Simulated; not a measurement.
# Electron bands of puckered GeSe bilayer in an electric field

Puckered GeSe bilayer, with a = 4.254 Å and b = 3.948 Å in the plane. Computed with PBE (a plane-wave cutoff of 420 eV and 10 × 12 × 1 k-points). The field stands at right angles to the layer. Each panel has its zero at its own valence-band top.

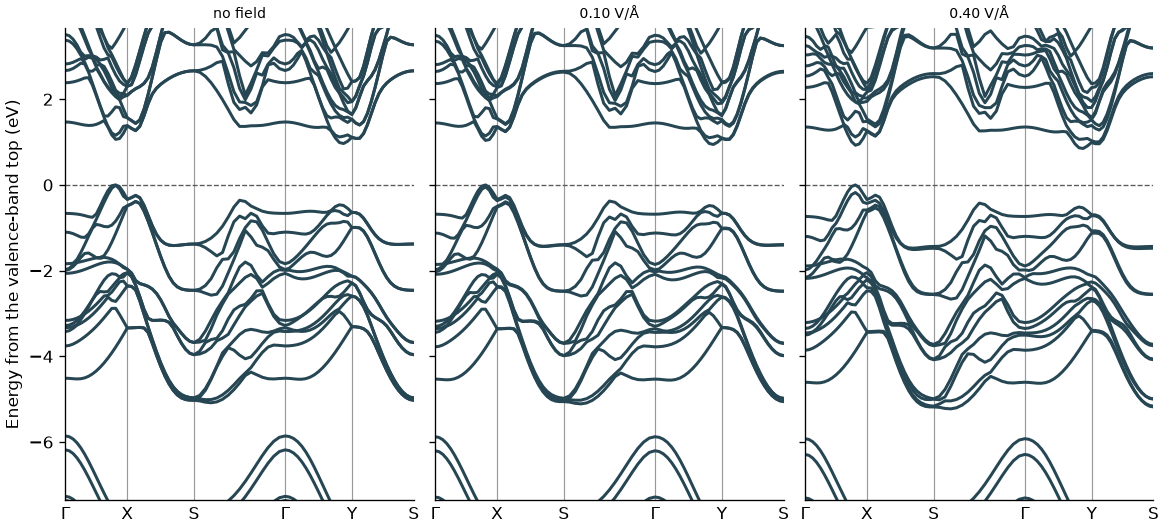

| field | gap on the path (eV) | smallest vertical gap (eV) | valence top | conduction bottom |
| --- | --- | --- | --- | --- |
| no field | 0.97 | 1.06 | between X and Γ (about 19 % of the way from X) | between Y and Γ (about 13 % of the way from Y) |
| 0.10 V/Å | 0.94 | 1.04 | between X and Γ (about 19 % of the way from X) | between Y and Γ (about 13 % of the way from Y) |
| 0.40 V/Å | 0.85 | 0.93 | between X and Γ (about 19 % of the way from X) | between Y and Γ (about 13 % of the way from Y) |

The gap on this path is largest with no field, 0.97 eV, and smallest with 0.40 V/Å, 0.85 eV. Gaps from PBE tend to fall short of measured ones, often by a third or more. The run leaves out spin–orbit coupling, which splits some of these bands by up to a few tenths of an eV.

Run times and hardware (PBE-D3(BJ), GeSe, 8 atoms, k-mesh 10×12×1, cutoff 420 eV), all on 4 threads of Intel Xeon at 2.50GHz (Skylake/Cascade Lake), shared host:

| run | runs | wall time |
| --- | --- | --- |
| SCF, bands and DOS | 1 | 2.2 min |
| SCF and bands | 2 | 4.9 to 5 min each |
